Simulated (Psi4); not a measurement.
## SnH2SO (SMILES [OH][Sn][SH]): methods side by side

The species is SnH2SO (5 atoms), meant as a singlet with charge 0. SMILES: `[OH][Sn][SH]`. The shape was relaxed beforehand at PBE0/def2-TZVP. This is one conformer, not always the lowest.

```
atom    x (Å)    y (Å)    z (Å)
   O  -1.0598  -1.1046  -0.0735
  Sn  -1.2324   0.8488  -0.3189
   S   1.1142   1.4967  -0.0055
   H  -0.1867  -1.4608   0.1080
   H   1.5765   0.2536   0.2091
```

Each level gives the HOMO–LUMO gap (eV). The values are calculated.

```
                                                 level                    kind  program  value (eV)  CPU time
   PBE-D4/def2-TZVPP (density fitting, core potential)                     GGA     Psi4        3.42      30 s
r2SCAN-D4/def2-TZVPP (density fitting, core potential)                meta-GGA     Psi4        3.77      82 s
 B3LYP-D4/def2-TZVPP (density fitting, core potential)           global hybrid     Psi4        4.70      31 s
  PBE0-D4/def2-TZVPP (density fitting, core potential)           global hybrid     Psi4        5.10      30 s
  wB97M-V/def2-TZVPP (density fitting, core potential)  range-separated hybrid     Psi4        8.87      80 s
```

The values span 3.42 to 8.87 eV. Orbital gaps aren't excitation energies; they tend to grow with the share of exact exchange. CPU times are rough (shared hosts).

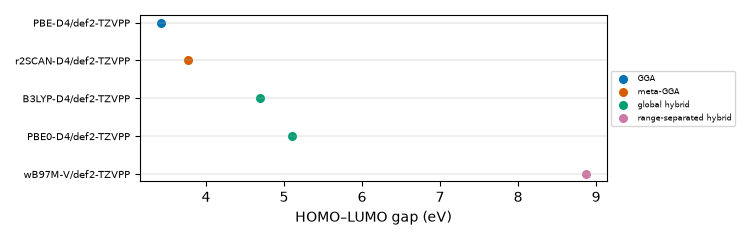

The values of the table, level by level.

Run times: 3 of the runs behind this (Psi4; inputs of 5 atoms) took 11 s of wall time each, on 2 threads of Intel Xeon at 2.6 GHz (Ice Lake). Launch command of the longest: `psi4 input.in input.out -n 2`. The machines were shared, so the times are rough.
